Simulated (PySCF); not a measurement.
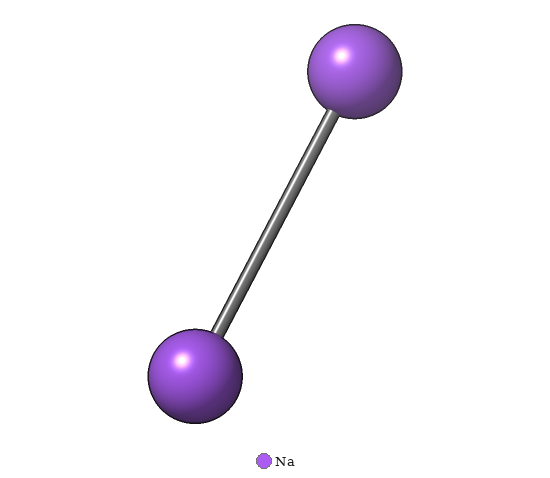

A ball-and-stick model of a molecule. Every bond is drawn as one stick, whatever its order.

Computed geometry: PBE0-D3(BJ)/def2-SVP optimisation. No frequency run is at hand to confirm it as a minimum.

**Give the formula.**

Na2, 2 atoms: 2 sodium.

**Count the bonded pairs by element.**

1 Na–Na.

The PBE0-D3(BJ)/def2-SVP geometry optimisation behind this (2 atoms in its input) took 1.1 s of wall time on one thread of Arm Neoverse V2, with a peak memory of 0.22 GiB. The host was shared with other jobs.
